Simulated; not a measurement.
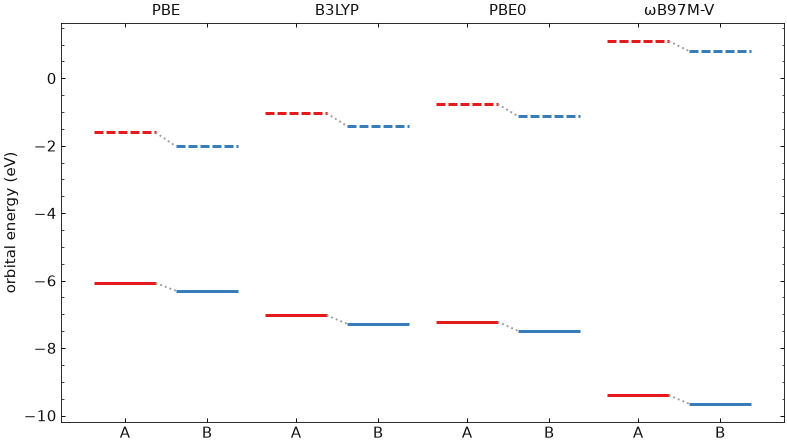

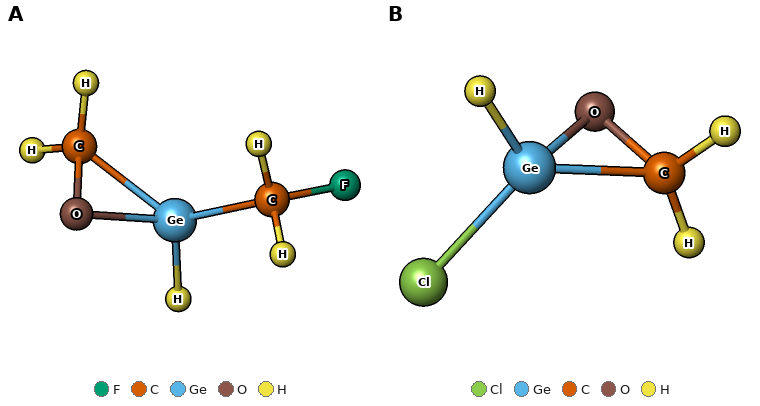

One change: A, C₂H₅FGeO (SMILES F[CH2][Ge@@H]1[CH2][O]1), becomes B, CH₃ClGeO (SMILES [Cl][Ge@H]1[CH2][O]1). CH₂F (bound through C) on Ge is replaced by Cl. HOMO (solid) and LUMO (dashed) computed in def2-TZVPP at PBE0-D4/def2-TZVP geometries, both minima by their frequencies, gas phase. Empty levels above zero depend strongly on the basis.

Question: What does the change do to HOMO and LUMO?

Answer: PBE: the HOMO falls by 0.23 eV, the LUMO falls by 0.41 eV, and the separation goes from 4.46 to 4.28 eV. B3LYP: the HOMO falls by 0.25 eV, the LUMO falls by 0.39 eV, and the separation goes from 5.99 to 5.86 eV. PBE0: the HOMO falls by 0.27 eV, the LUMO falls by 0.36 eV, and the separation goes from 6.45 to 6.36 eV. ωB97M-V: the HOMO falls by 0.25 eV, the LUMO falls by 0.30 eV, and the separation goes from 10.50 to 10.46 eV.

Question: Do the functionals agree on the effect?

Answer: They agree on the direction for both levels; the HOMO shift lies between −0.27 and −0.23 eV and the LUMO shift between −0.41 and −0.30 eV, while the separations themselves differ by up to 6.2 eV between functionals.

Caveats: one conformer of each flexible molecule.
